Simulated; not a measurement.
# H on Ni(100): change of the work function, part 2 of 4

Aim: the work function of Ni(100) at several coverages of H (hollow site), and the dipole that each adsorbate carries.

Plane-wave DFT, PBE, built-in PAW.

So far, work function, upper face (eV): step 2 (the clean slab) 4.88.

### Step 3. Adsorbate added, k-mesh 4×4×1, coverage 0.111 ML

System of this step: Ni36H (H/Ni(100)). The cell holds 37 atoms: 36 Ni and 1 H. Its edges and angles: a = 7.467 Å, b = 7.467 Å, c = 23.836 Å, α = 90.0°, β = 90.0°, γ = 90.0°. Vacuum lies along c.

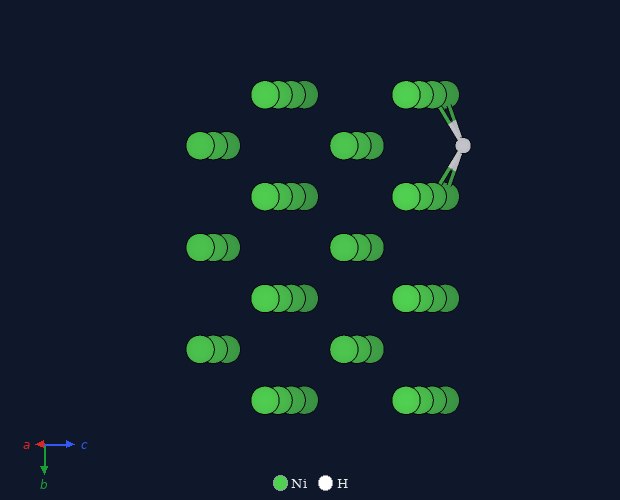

The cell of this step (nickel green, hydrogen white). Bonds to atoms that aren't drawn are left out. Some periodic images of atoms are drawn too.

The clean slab as it ended is repeated in the plane and the adsorbate is set on one face; the cell's size fixes the coverage, and the k-mesh shrinks with it to keep the sampling density about even. Adsorbate and upper layers relax, since the dipole depends on the height.

Input file input.yaml:

```yaml
crystal:
  lattice:
    - [7.4670476094, 0.0, 0.0]
    - [0.0, 7.4670476094, 0.0]
    - [0.0, 0.0, 23.8356216066]
  atoms:
    - { symbol: Ni, position: [0.1666666667, 0.1666666667, 0.377586125], spin: 0.76 }
    - { symbol: Ni, position: [0.0, 0.0, 0.4514251895], spin: 0.69 }
    - { symbol: Ni, position: [0.1666666667, 0.1666666667, 0.526193492], spin: 0.7 }
    - { symbol: Ni, position: [0.0, 0.0, 0.5972414666], spin: 0.76 }
    - { symbol: Ni, position: [0.1666666667, 0.5, 0.377586125], spin: 0.76 }
    - { symbol: Ni, position: [0.0, 0.3333333333, 0.4514251895], spin: 0.69 }
    - { symbol: Ni, position: [0.1666666667, 0.5, 0.526193492], spin: 0.7 }
    - { symbol: Ni, position: [0.0, 0.3333333333, 0.5972414666], spin: 0.76 }
    - { symbol: Ni, position: [0.1666666667, 0.8333333333, 0.377586125], spin: 0.76 }
    - { symbol: Ni, position: [0.0, 0.6666666667, 0.4514251895], spin: 0.69 }
    - { symbol: Ni, position: [0.1666666667, 0.8333333333, 0.526193492], spin: 0.7 }
    - { symbol: Ni, position: [0.0, 0.6666666667, 0.5972414666], spin: 0.76 }
    - { symbol: Ni, position: [0.5, 0.1666666667, 0.377586125], spin: 0.76 }
    - { symbol: Ni, position: [0.3333333333, 0.0, 0.4514251895], spin: 0.69 }
    - { symbol: Ni, position: [0.5, 0.1666666667, 0.526193492], spin: 0.7 }
    - { symbol: Ni, position: [0.3333333333, 0.0, 0.5972414666], spin: 0.76 }
    - { symbol: Ni, position: [0.5, 0.5, 0.377586125], spin: 0.76 }
    - { symbol: Ni, position: [0.3333333333, 0.3333333333, 0.4514251895], spin: 0.69 }
    - { symbol: Ni, position: [0.5, 0.5, 0.526193492], spin: 0.7 }
    - { symbol: Ni, position: [0.3333333333, 0.3333333333, 0.5972414666], spin: 0.76 }
    - { symbol: Ni, position: [0.5, 0.8333333333, 0.377586125], spin: 0.76 }
    - { symbol: Ni, position: [0.3333333333, 0.6666666667, 0.4514251895], spin: 0.69 }
    - { symbol: Ni, position: [0.5, 0.8333333333, 0.526193492], spin: 0.7 }
    - { symbol: Ni, position: [0.3333333333, 0.6666666667, 0.5972414666], spin: 0.76 }
    - { symbol: Ni, position: [0.8333333333, 0.1666666667, 0.377586125], spin: 0.76 }
    - { symbol: Ni, position: [0.6666666667, 0.0, 0.4514251895], spin: 0.69 }
    - { symbol: Ni, position: [0.8333333333, 0.1666666667, 0.526193492], spin: 0.7 }
    - { symbol: Ni, position: [0.6666666667, 0.0, 0.5972414666], spin: 0.76 }
    - { symbol: Ni, position: [0.8333333333, 0.5, 0.377586125], spin: 0.76 }
    - { symbol: Ni, position: [0.6666666667, 0.3333333333, 0.4514251895], spin: 0.69 }
    - { symbol: Ni, position: [0.8333333333, 0.5, 0.526193492], spin: 0.7 }
    - { symbol: Ni, position: [0.6666666667, 0.3333333333, 0.5972414666], spin: 0.76 }
    - { symbol: Ni, position: [0.8333333333, 0.8333333333, 0.377586125], spin: 0.76 }
    - { symbol: Ni, position: [0.6666666667, 0.6666666667, 0.4514251895], spin: 0.69 }
    - { symbol: Ni, position: [0.8333333333, 0.8333333333, 0.526193492], spin: 0.7 }
    - { symbol: Ni, position: [0.6666666667, 0.6666666667, 0.5972414666], spin: 0.76 }
    - { symbol: H, position: [0.1666666667, 0.1666666667, 0.622413875] }
magnetization:
  spin_polarized: true
kpoints:
  mp_grid: { grid: [4, 4, 1] }
hamiltonian:
  xc: pbe
scf:
  occupations: { method: fermi_dirac, width: 0.1 }
  convergence: { dr2_threshold: 1.0e-08 }
efield:
  axis: 3
  dipole_correction: true
  ramp_position: 0.97
  ramp_width: 0.06
relax:
  f_tol: 0.02
  max_steps: 60
  constraints:
    - { sites: [0, 1, 4, 5, 8, 9, 12, 13, 16, 17, 20, 21, 24, 25, 28, 29, 32, 33] }
output:
  write_potential: true
  write_density: true
  volumetric_format: npy
```

On the command line:

```
> dft run input.yaml --threads 4 --pin off --max-ram 16384MiB --backend cpu --events-out ev --progress --plain --runs-dir out
```

Numbers of over 12 decimals in the logs are rounded to 6 here.

The log of the run:

```text
[...]
Crystal: 37 atoms, lattice volume = 1328.998 Å³
Basis set: ecut = 420 eV, 25983 PW (Γ), exchange–correlation on 100×100×320 points (8 copies of the dense FFT grid, shifted against one another)
Bands: 406, of which v1, the nominal top of the filled ones, is band 325 counted from 1 (324 counted from 0)
Symmetry: 8 space group operations
k-points: 6 of 16
[...]
Starting moments: Σ|m| = 26.19 μB on 36 of 37 sites
[...]
SCF iter   1: F=—  HF=-210195.720833 eV  |F-HF|=—  |Δ(HF+E_count)|=         —  Δρ=2.33e-2 (↑1.35e-2 ↓2.33e-2)  dr2=3.30e1  dr2_m=2.11e0  M=27.610 μB ∫|m|=28.841 μB  β_m=1.00  ethr=3.10e-3  p=-0.000 e·Å  D=-7.59e-7 V/Å  ΔV_dip=0.00 eV  dr2_dipole=1.20e-2  V_vac-E_F(+/−)=7.11/7.11 eV  ⟨swp⟩=8.9  Hψ=23604  notcnv=0  defer=368
[...]
SCF iter  18: F=-210231.612301 eV  HF=-210231.612301 eV  |F-HF|=6.23e-9  |Δ(HF+E_count)|=   7.74e-9  Δρ=4.96e-7 (↑1.66e-7 ↓4.96e-7)  dr2=6.19e-9  dr2_m=6.38e-10  M=24.153 μB ∫|m|=27.464 μB  ethr=1.00e-12  p=-0.006 e·Å  D=-7.67e-4 V/Å  ΔV_dip=0.02 eV  dr2_dipole=1.72e-10  V_vac-E_F(+/−)=4.91/4.89 eV  ⟨swp⟩=6.2  Hψ=30153  notcnv=0
SCF 1 converged in 18 iterations: F = -210231.612301 eV  dr2 = 6.19e-9
[...]
relax step   1: F+E_penalty+E_count = -210231.61230105 eV  Δ(F+E_penalty+E_count) = +0.000e0 eV  max|allowed force component| = 3.495e-1 eV/Å  Δτ_max = 0.0000 Å  (18 SCF iters, accepted)
[...]
SCF iter  11: F=-210231.621146 eV  HF=-210231.621146 eV  |F-HF|=3.96e-9  |Δ(HF+E_count)|=   1.67e-8  Δρ=6.47e-7 (↑2.89e-7 ↓6.47e-7)  dr2=8.10e-9  dr2_m=9.16e-10  M=24.150 μB ∫|m|=27.461 μB  ethr=1.00e-12  p=-0.005 e·Å  D=-7.31e-4 V/Å  ΔV_dip=0.02 eV  dr2_dipole=6.29e-12  V_vac-E_F(+/−)=4.90/4.89 eV  ⟨swp⟩=6.2  Hψ=31338  notcnv=0
SCF 2 converged in 11 iterations: F = -210231.621146 eV  dr2 = 8.10e-9
relax step   2: F+E_penalty+E_count = -210231.62114568 eV  Δ(F+E_penalty+E_count) = -8.845e-3 eV  max|allowed force component| = 2.508e-1 eV/Å  Δτ_max = 0.0091 Å  (11 SCF iters, accepted)
SCF iter   1: F=—  HF=-210231.632817 eV  |F-HF|=—  |Δ(HF+E_count)|=         —  Δρ=5.87e-4 (↑4.58e-4 ↓5.87e-4)  dr2=9.97e-3  dr2_m=1.01e-3  M=24.143 μB ∫|m|=27.453 μB  β_m=1.00  ethr=1.55e-5  p=-0.005 e·Å  D=-7.31e-4 V/Å  ΔV_dip=0.02 eV  dr2_dipole=2.90e-4  V_vac-E_F(+/−)=4.91/4.89 eV  ⟨swp⟩=4.8  Hψ=12784  notcnv=0  defer=522
[...]
SCF iter  13: F=-210231.629443 eV  HF=-210231.629443 eV  |F-HF|=2.33e-10  |Δ(HF+E_count)|=   1.86e-9  Δρ=4.60e-7 (↑8.74e-8 ↓4.60e-7)  dr2=8.64e-9  dr2_m=5.28e-10  M=24.147 μB ∫|m|=27.456 μB  ethr=1.00e-12  p=-0.005 e·Å  D=-7.15e-4 V/Å  ΔV_dip=0.02 eV  dr2_dipole=1.75e-9  V_vac-E_F(+/−)=4.90/4.89 eV  ⟨swp⟩=6.2  Hψ=29560  notcnv=0
SCF 3 converged in 13 iterations: F = -210231.629443 eV  dr2 = 8.64e-9
[...]
relax step   3: F+E_penalty+E_count = -210231.62944254 eV  Δ(F+E_penalty+E_count) = -8.297e-3 eV  max|allowed force component| = 1.904e-2 eV/Å  Δτ_max = 0.0253 Å  (13 SCF iters, accepted)
NSCF: frozen V_eff on 6 k-points
the search or the solves at the SCF's close seem to have found levels that the self-consistency loop had missed (the run counts 16). By its estimate they hold under 1e-12 electrons; where the run keeps them, the occupations were computed again with them
[...]
SCF converged after 13 iterations
Magnetization: 24.1474 μB (336.5737 up, 312.4263 down)
Absolute magnetization: 27.4813 μB (∫|ρ↑−ρ↓|, with the PAW one-centre terms)
[...]
Per-site moments (μB) at R_I (Å): [(0.764110, 1.026719), (0.690303, 1.023174), (0.698102, 0.959710), (0.615163, 0.759740), (0.759867, 1.026719), (0.690303, 1.023174), (0.707566, 1.007840), (0.615163, 0.759740), (0.759867, 1.026719), (0.700907, 1.026719), (0.707566, 1.007840), (0.749369, 1.006371), (0.759867, 1.026719), (0.690303, 1.023174), (0.707566, 1.007840), (0.615163, 0.759740), (0.759369, 1.026719), (0.690303,  [...]
Free energy (F): -210231.629443 eV
[...]
Internal energy: -210229.480640 eV  (E = F + TS)
E sigma→0 (E₀):  -210230.555041 eV
Entropy (-TS):   -2.148803 eV (-58.076 meV/atom)
Fermi energy:    1.981592 eV
Dipole field:    D = -0.000736 V/Å  (p = -0.005409 e·Å, saw-weighted, corrected)
Work function:   Φ+ = 4.9044 eV   Φ− = 4.8868 eV
[...]
--- Forces (eV/Å), atoms counted from 1 ---
  atom   1  Ni    -0.00000000     0.00000000     0.31905399
  atom   2  Ni    -0.02728295    -0.02728295    -0.33631453
  atom   3  Ni    -0.00000000     0.00000000    -0.00908264
  atom   4  Ni     0.00344550     0.00344550    -0.00146444
  atom   5  Ni     0.00000000     0.00456109     0.32285624
  atom   6  Ni    -0.02728295     0.02728295    -0.33631453
  atom   7  Ni     0.00000000     0.00128322     0.00104057
  atom   8  Ni     0.00344550    -0.00344550    -0.00146444
  atom   9  Ni     0.00000000    -0.00456109     0.32285624
  atom  10  Ni    -0.03415187     0.00000000    -0.33451340
  atom  11  Ni     0.00000000    -0.00128322     0.00104057
  atom  12  Ni    -0.00001833     0.00000000     0.00163276
  atom  13  Ni     0.00456109     0.00000000     0.32285624
  atom  14  Ni     0.02728295    -0.02728295    -0.33631453
  atom  15  Ni     0.00128322     0.00000000     0.00104057
  atom  16  Ni    -0.00344550     0.00344550    -0.00146444
  atom  17  Ni     0.00196752     0.00196752     0.33461693
  atom  18  Ni     0.02728295     0.02728295    -0.33631453
  atom  19  Ni     0.00018380     0.00018380     0.00373306
  atom  20  Ni    -0.00344550    -0.00344550    -0.00146444
  atom  21  Ni     0.00196752    -0.00196752     0.33461693
  atom  22  Ni     0.03415187     0.00000000    -0.33451340
  atom  23  Ni     0.00018380    -0.00018380     0.00373306
  atom  24  Ni     0.00001833     0.00000000     0.00163276
  atom  25  Ni    -0.00456109     0.00000000     0.32285624
  atom  26  Ni     0.00000000    -0.03415187    -0.33451340
  atom  27  Ni    -0.00128322     0.00000000     0.00104057
  atom  28  Ni     0.00000000    -0.00001833     0.00163276
  atom  29  Ni    -0.00196752     0.00196752     0.33461693
  atom  30  Ni     0.00000000     0.03415187    -0.33451340
  atom  31  Ni    -0.00018380     0.00018380     0.00373306
  atom  32  Ni     0.00000000     0.00001833     0.00163276
  atom  33  Ni    -0.00196752    -0.00196752     0.33461693
  atom  34  Ni    -0.00000000     0.00000000    -0.29266571
  atom  35  Ni    -0.00018380    -0.00018380     0.00373306
  atom  36  Ni    -0.00000000     0.00000000    -0.00262034
  atom  37  H     -0.00000000     0.00000000     0.01903541
  max |Σ_I F_I| component: 6.95e-5 eV/Å
--- Band table (eV; the first three rows and the last of 12) ---
  k-point 0 ↑: bands = [... 321 lower, 1.2988, 1.3013, 1.3201, 1.4004, 1.4043, 1.4043, 1.4088, 1.4105, ... 77 higher]
  k-point 1 ↑: bands = [... 321 lower, 1.3182, 1.3647, 1.3741, 1.3797, 1.3881, 1.3894, 1.3930, 1.4083, ... 77 higher]
  k-point 2 ↑: bands = [... 321 lower, 1.3496, 1.3643, 1.3659, 1.3730, 1.3733, 1.3813, 1.3817, 1.4566, ... 77 higher]
  k-point 5 ↓: bands = [... 321 lower, 2.1693, 2.1693, 2.1759, 2.2774, 2.2774, 2.2910, 2.2918, 2.3464, ... 77 higher]
--- Relaxed structure (3 steps of the walk, 3 accepted, 0 SCFs on fresh bases) ---
  F+E_penalty+E_count = -210231.62944254 eV   max|allowed force component| = 1.904e-2 eV/Å
  atoms:
    - { symbol: Ni, position: [0.166667, 0.166667, 0.377586] }
    - { symbol: Ni, position: [1.6666659794015235e-11, 1.6666659794015235e-11, 0.451425] }
    - { symbol: Ni, position: [0.166667, 0.166667, 0.524753] }
    - { symbol: Ni, position: [0.00112631, 0.00112631, 0.598032] }
    - { symbol: Ni, position: [0.166667, 0.500000, 0.377586] }
    - { symbol: Ni, position: [1.6666659794015235e-11, 0.333333, 0.451425] }
    - { symbol: Ni, position: [0.166667, 0.500662, 0.525949] }
    - { symbol: Ni, position: [0.00112631, 0.332207, 0.598032] }
    - { symbol: Ni, position: [0.166667, 0.833333, 0.377586] }
    - { symbol: Ni, position: [1.6666659794015235e-11, 0.666667, 0.451425] }
    - { symbol: Ni, position: [0.166667, 0.832671, 0.525949] }
    - { symbol: Ni, position: [0.000235762, 0.666667, 0.597252] }
    - { symbol: Ni, position: [0.500000, 0.166667, 0.377586] }
    - { symbol: Ni, position: [0.333333, 1.6666659794015235e-11, 0.451425] }
    - { symbol: Ni, position: [0.500662, 0.166667, 0.525949] }
    - { symbol: Ni, position: [0.332207, 0.00112631, 0.598032] }
    - { symbol: Ni, position: [0.500000, 0.500000, 0.377586] }
    - { symbol: Ni, position: [0.333333, 0.333333, 0.451425] }
    - { symbol: Ni, position: [0.499407, 0.499407, 0.526425] }
    - { symbol: Ni, position: [0.332207, 0.332207, 0.598032] }
    - { symbol: Ni, position: [0.500000, 0.833333, 0.377586] }
    - { symbol: Ni, position: [0.333333, 0.666667, 0.451425] }
    - { symbol: Ni, position: [0.499407, 0.833926, 0.526425] }
    - { symbol: Ni, position: [0.333098, 0.666667, 0.597252] }
    - { symbol: Ni, position: [0.833333, 0.166667, 0.377586] }
    - { symbol: Ni, position: [0.666667, 1.6666659794015235e-11, 0.451425] }
    - { symbol: Ni, position: [0.832671, 0.166667, 0.525949] }
    - { symbol: Ni, position: [0.666667, 0.000235762, 0.597252] }
    - { symbol: Ni, position: [0.833333, 0.500000, 0.377586] }
    - { symbol: Ni, position: [0.666667, 0.333333, 0.451425] }
    - { symbol: Ni, position: [0.833926, 0.499407, 0.526425] }
    - { symbol: Ni, position: [0.666667, 0.333098, 0.597252] }
    - { symbol: Ni, position: [0.833333, 0.833333, 0.377586] }
    - { symbol: Ni, position: [0.666667, 0.666667, 0.451425] }
    - { symbol: Ni, position: [0.833926, 0.833926, 0.526425] }
    - { symbol: Ni, position: [0.666667, 0.666667, 0.597212] }
    - { symbol: H, position: [0.166667, 0.166667, 0.622362] }
```

Run time: 25 min. Hardware: 4 threads of Arm Neoverse V1, shared host; peak memory 11 GiB.

The steps of the relaxation:

```
step  energy less that of the first step (eV)  largest force component (eV/Å)
   1                                   0.0000                          0.3495
   2                                  -0.0088                          0.2508
   3                                  -0.0171                          0.0190
```

The run keeps the 8 symmetry operations that it works with, so distortions that break them were not tested.

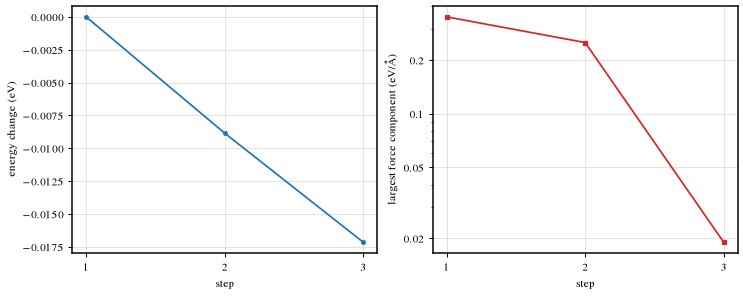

Energy and largest force along the relaxation.

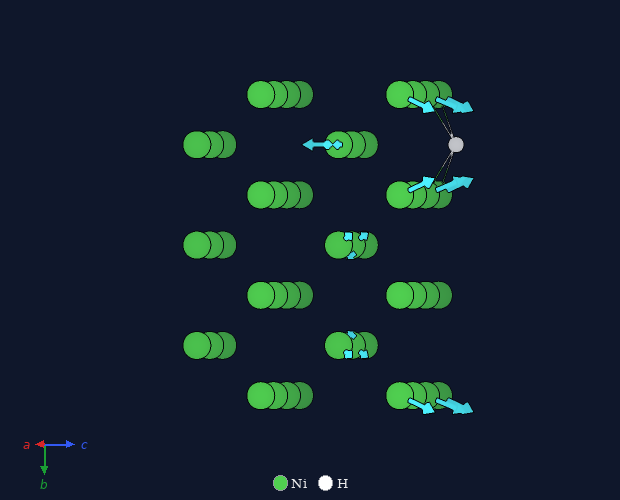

Displacements in the relaxation, exaggerated; the longest in the cell stands for 0.03 Å. Bonds to atoms that aren't drawn are left out. Some periodic images of atoms are drawn too.

The atoms that moved most (Å):

```
atom      dx      dy      dz  length
 Ni3   0.000   0.000  -0.034   0.034
Ni20  -0.008  -0.008   0.019   0.022
Ni16  -0.008   0.008   0.019   0.022
 Ni8   0.008  -0.008   0.019   0.022
 Ni4   0.008   0.008   0.019   0.022
Ni35   0.004   0.004   0.006   0.008
Ni31   0.004  -0.004   0.006   0.008
Ni23  -0.004   0.004   0.006   0.008
```

Final coordinates:

```xyz
37
Lattice="7.4670 0.0000 0.0000 0.0000 7.4670 0.0000 0.0000 0.0000 23.8356" Properties=species:S:1:pos:R:3
Ni    1.2445    1.2445    9.0000
Ni    0.0000    0.0000   10.7600
Ni    1.2445    1.2445   12.5078
Ni    0.0084    0.0084   14.2545
Ni    1.2445    3.7335    9.0000
Ni    0.0000    2.4890   10.7600
Ni    1.2445    3.7385   12.5363
Ni    0.0084    2.4806   14.2545
Ni    1.2445    6.2225    9.0000
Ni    0.0000    4.9780   10.7600
Ni    1.2445    6.2176   12.5363
Ni    0.0018    4.9780   14.2359
Ni    3.7335    1.2445    9.0000
Ni    2.4890    0.0000   10.7600
Ni    3.7385    1.2445   12.5363
Ni    2.4806    0.0084   14.2545
Ni    3.7335    3.7335    9.0000
Ni    2.4890    2.4890   10.7600
Ni    3.7291    3.7291   12.5477
Ni    2.4806    2.4806   14.2545
Ni    3.7335    6.2225    9.0000
Ni    2.4890    4.9780   10.7600
Ni    3.7291    6.2270   12.5477
Ni    2.4873    4.9780   14.2359
Ni    6.2225    1.2445    9.0000
Ni    4.9780    0.0000   10.7600
Ni    6.2176    1.2445   12.5363
Ni    4.9780    0.0018   14.2359
Ni    6.2225    3.7335    9.0000
Ni    4.9780    2.4890   10.7600
Ni    6.2270    3.7291   12.5477
Ni    4.9780    2.4873   14.2359
Ni    6.2225    6.2225    9.0000
Ni    4.9780    4.9780   10.7600
Ni    6.2270    6.2270   12.5477
Ni    4.9780    4.9780   14.2349
H     1.2445    1.2445   14.8344
```

Numbers from this step:

```yaml
energy_at_zero_smearing: -210230.5550 eV
total_moment: 24.15 μB
work_function_upper_face: 4.904 eV
dipole_along_the_normal: -0.005409 e·Å
```

Running mean over 1.76 Å of the planar mean; the ramp of the sawtooth is left out. Electron's electrostatic potential energy less the Fermi level against z:

```
z (Å)  electron's electrostatic potential energy less the Fermi level (eV)
    4                                                                 4.89
    6                                                                 4.85
    8                                                                -1.71
   10                                                                -10.3
   12                                                                -10.2
   14                                                                -10.5
   16                                                                 3.92
   18                                                                 4.90
   20                                                                 4.90
```

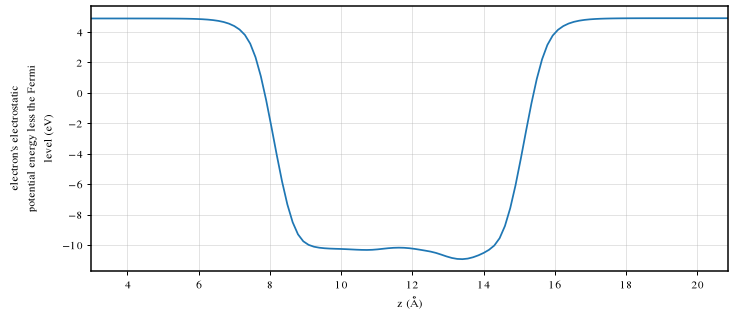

Electron's electrostatic potential energy less the Fermi level, plotted against z.

Site moment by element, in μB:

```
element  atoms    mean  spread (r.m.s.)   least  largest
     Ni     36   0.708            0.046   0.615    0.764
      H      1  -0.011            0.000  -0.011   -0.011
```

The atoms farthest from the mean of their element:

```
atom        x, y, z (Å)  site moment (μB)
Ni16  2.48, 0.01, 14.25             0.615
 Ni8  0.01, 2.48, 14.25             0.615
Ni20  2.48, 2.48, 14.25             0.615
 Ni4  0.01, 0.01, 14.25             0.615
 Ni1   1.24, 1.24, 9.00             0.764
 Ni5   1.24, 3.73, 9.00             0.760
Ni25   6.22, 1.24, 9.00             0.760
Ni13   3.73, 1.24, 9.00             0.760
```

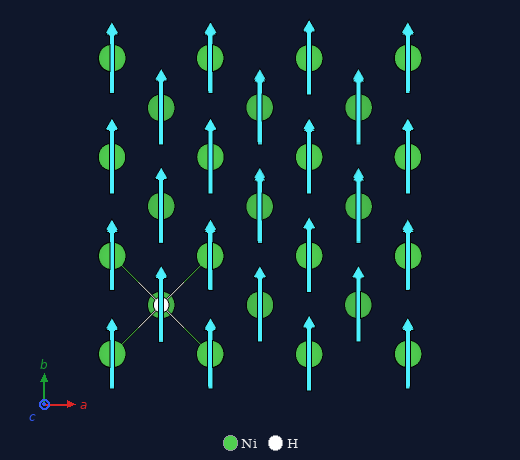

Site moment as arrows, the longest 0.764 μB. Up and down stand for the sign. Arrows give size and sign along the axis of quantisation, drawn up and down the page. Bonds to atoms that aren't drawn are left out. Some periodic images of atoms are drawn too.

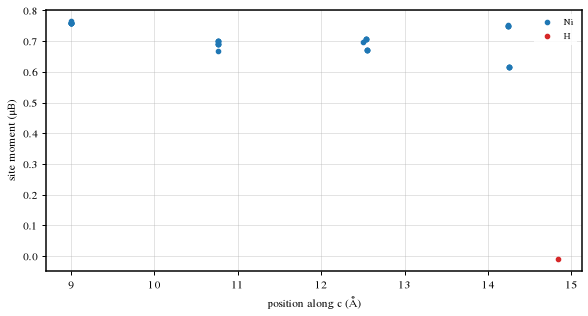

Site moment along the cell.

The relaxation took 3 steps and lowered the energy by 0.017 eV; the largest force on the free atoms ends at 0.019 eV/Å.

The covered face has 4.90 eV, +0.02 eV against the clean one; the bare back face has moved by +0.00 eV, a measure of how thin the slab is.

(Continued in part 3 of 4.)

[Logs are printed without paths, hosts, clocks, repeated set-up lines and the standing remarks that a program may print on its own settings, such as how far it seeks lower states.]

[Hosts, paths, dates, database ids (printed as entryN), source tags and the programs' standing remarks are cut or masked in the printed files.]

[Maps of the electrostatic potential energy from the program leave out the sawtooth potential of an applied field or a dipole correction, so their vacuum need not be flat; planar profiles and work functions include it.]
